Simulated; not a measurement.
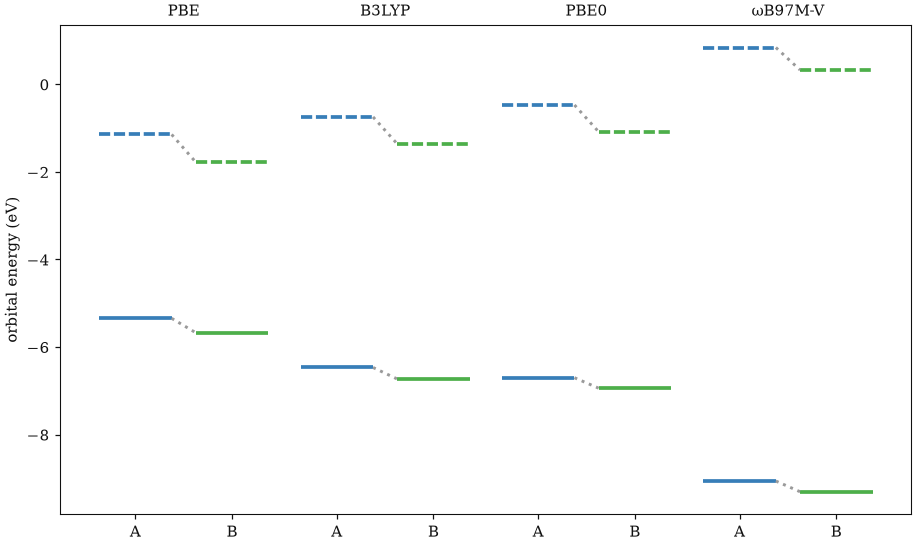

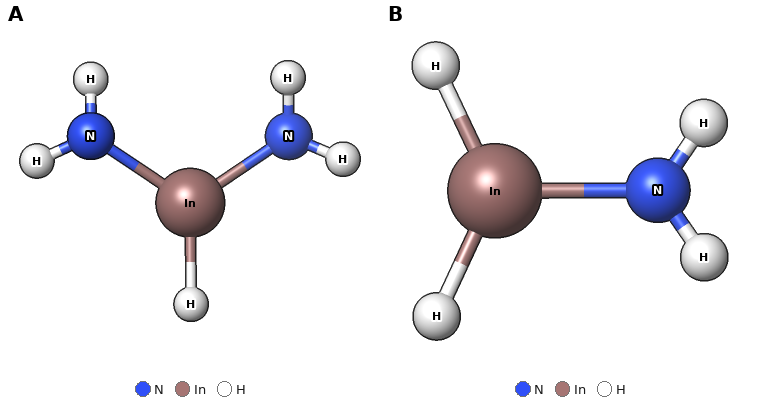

One change: A, InN₂H₅ (SMILES [NH2][InH][NH2]), becomes B, InNH₄ (SMILES [NH2][InH2]). NH₂ on In is replaced by H. HOMO (solid) and LUMO (dashed) computed in def2-TZVPP at PBE0-D4/def2-TZVP geometries, both minima by their frequencies, gas phase. Empty levels above zero depend strongly on the basis.

### What does the change do to HOMO and LUMO?

PBE: the HOMO falls by 0.33 eV, the LUMO falls by 0.63 eV, and the separation goes from 4.20 to 3.90 eV. B3LYP: the HOMO falls by 0.26 eV, the LUMO falls by 0.62 eV, and the separation goes from 5.72 to 5.37 eV. PBE0: the HOMO falls by 0.24 eV, the LUMO falls by 0.61 eV, and the separation goes from 6.23 to 5.86 eV. ωB97M-V: the HOMO falls by 0.24 eV, the LUMO falls by 0.51 eV, and the separation goes from 9.90 to 9.63 eV.

### Do the functionals agree on the effect?

They agree on the direction for both levels; the HOMO shift lies between −0.33 and −0.24 eV and the LUMO shift between −0.63 and −0.51 eV, while the separations themselves differ by up to 5.7 eV between functionals.

Note: core potentials past krypton; spin-orbit coupling is left out, and with In it can shift these values.
